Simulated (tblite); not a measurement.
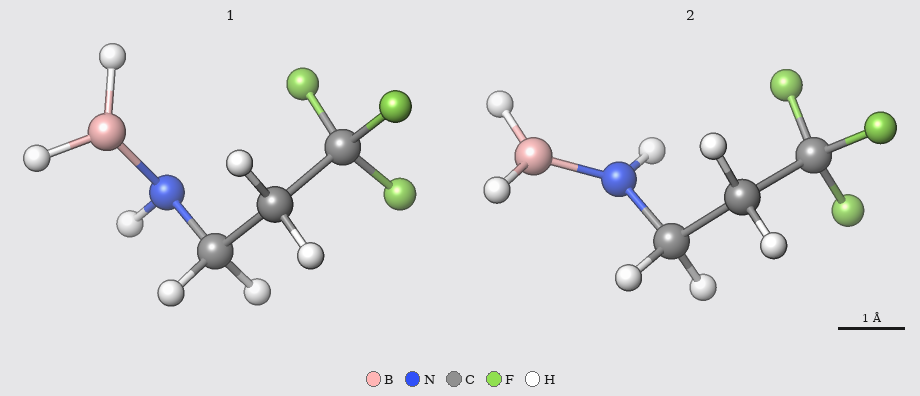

Two geometries of C$_{3}$H$_{7}$BF$_{3}$N, drawn at one scale. One is the start of a relaxation, the other its converged end. A ball-and-stick model, seen at a tilt.

These are results of GFN2-xTB geometry optimisation, gas phase (tblite), not measurements. 

### Which one is relaxed?

Structure 2 is the relaxed one. The atom that moves furthest after the best rigid fit is an H atom (2.51 Å). By element the largest moves are H 2.51 Å, B 0.68 Å, F 0.60 Å, N 0.35 Å, C 0.24 Å. Among the contacts that change: B–N 1.522 → 1.379 Å, C–F 1.404 → 1.343 Å, C–F 1.378 → 1.343 Å, H–N 1.045 → 1.010 Å. Bond angles that change, for instance: B–N–C 113.5° → 126.9°, B–N–H 108.2° → 120.3°, H–B–H 116.4° → 122.4°. The energy falls by 1.895 eV in 131 geometry steps.

The GFN2-xTB geometry optimisation behind this (15 atoms in its input) took 0.52 s (wall time) on one thread of AMD EPYC 9R45, with a peak memory of 0.18 GiB. The host was shared with other jobs.
